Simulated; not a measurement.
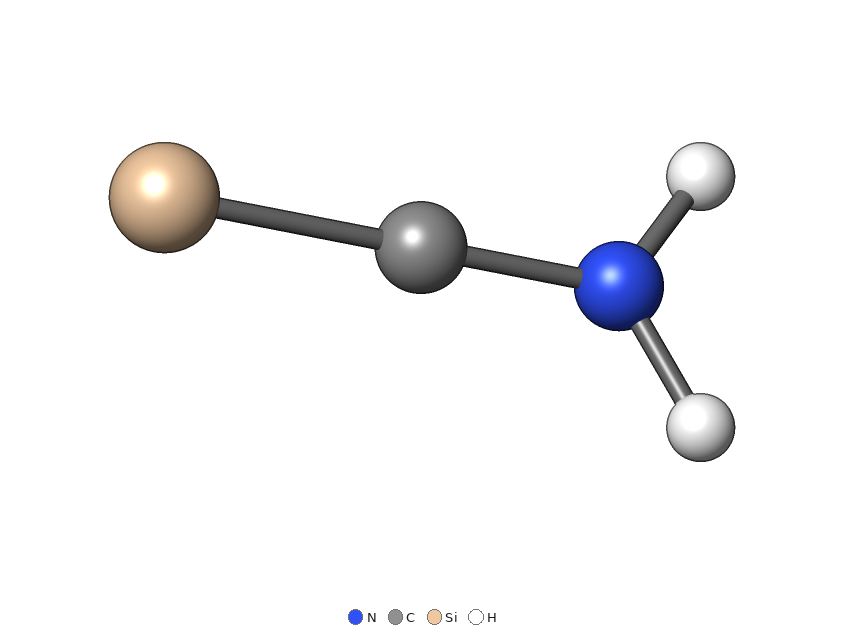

State: neutral, doublet. The computed structure is the end point of a PBE0-D4/def2-TZVP optimisation. No frequency run is at hand to confirm it as a minimum. Properties computed with UKS r2SCAN-D4/def2-TZVPP.

Computed properties:

The species is CH2NSi.
- ⟨S²⟩ of the determinant: 0.758

Time and hardware: the r2SCAN-D4/def2-TZVPP run behind this (5 atoms in its input) took 4.4 s of wall time on 2 threads of Arm Neoverse V1. The host was shared, so the time is rough. The program was a development build.
